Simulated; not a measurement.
# 2H-MoOSe under Ti2CO2 MXene, AA: dipole of the cell against applied field, fitted and tested on a withheld row

System: 2H-MoOSe under Ti2CO2 MXene, AA, 1 Se, 1 Mo, 3 O, 2 Ti and 1 C in the cell. Cell as run: a = 3.022, b = 3.022, c = 28.216 Å, angles 90.0, 90.0, 120.0°, 8 atoms. From the study “Stack of 2H-MoOSe under Ti2CO2 MXene, unshifted in a perpendicular field”.

Method: plane-wave DFT, PBE-D3(BJ), built-in PAW; response to a field along the normal, atoms held. Semilocal functionals give gaps that are too small, and excitons are not included. The field series itself is without spin-orbit coupling.

Computed values, one withheld:

```csv
applied field (V/Å),dipole of the cell (e·Å)
-0.2,-0.1934
-0.1,-0.1493
0,-0.1040
0.1,-0.0565
0.2,?
0.35,0.0664
```

**Question.** Choose a law, fit it, and give the withheld dipole of the cell (applied field = 0.2 V/Å).

**Law.** In a weak field the induced dipole is proportional to the field, so the points should lie on a straight line whose intercept is the permanent dipole. In symbols, p = c0 + c1 F, with dipole of the cell in e·Å.

**Fit.** Least squares on 5 rows: the means are 0.03 for F and -0.08736 for the value; the sums about the means are Sxx = 0.178 and Sxy = 0.084304. So c1 = Sxy/Sxx = 0.473618 and c0 = -0.08736 − c1 × 0.03 = -0.101569.

```csv
applied field (V/Å),computed,fit,computed − fit
-0.2,-0.1934,-0.19629,0.00289
-0.1,-0.1493,-0.14893,-0.00037
0,-0.1040,-0.10157,-0.00243
0.1,-0.0565,-0.05421,-0.00229
0.35,0.0664,0.06420,0.00220
```

The slope, 0.474 e Å²/V, is the response of the cell; times 14.40 eV Å it is a polarisability volume α of 6.82 Å³. Over the cell's area of 7.909 Å², 4πα/A = 10.8 Å, which in a slab model is d (1 − 1/ε).

**Prediction.** At applied field = 0.2 V/Å the law predicts -0.00685 e·Å. The computed value is -0.0078 e·Å, 0.00095 below the prediction. The row lies between fitted rows, so this is an interpolation. The miss is smaller than the rms residual of the fit, 0.00221.

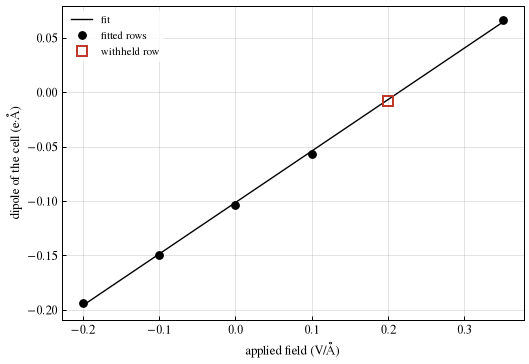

The rows, the fitted law and the withheld row.

Wall times in the study that this comes from, which may hold more runs than are used here (PBE-D3(BJ), Ti2MoCSeO3, 8 atoms, k-mesh 18×18×1, cutoff 420 eV), all on 4 threads of Arm Neoverse V1, shared host:

| run | runs | wall time |
| --- | --- | --- |
| SCF, bands and DOS | 2 | 44 to 57 s each |
| SCF and bands | 4 | 34 to 36 s each |

[Logs are printed without paths, hosts, clocks, repeated set-up lines and the standing remarks that a program may print on its own settings, such as how far it seeks lower states.]

[Hosts, paths, dates, database ids (printed as entryN), source tags and the programs' standing remarks are cut or masked in the printed files.]

[Maps of the electrostatic potential energy from the program leave out the sawtooth potential of an applied field or a dipole correction, so their vacuum need not be flat; planar profiles and work functions include it.]
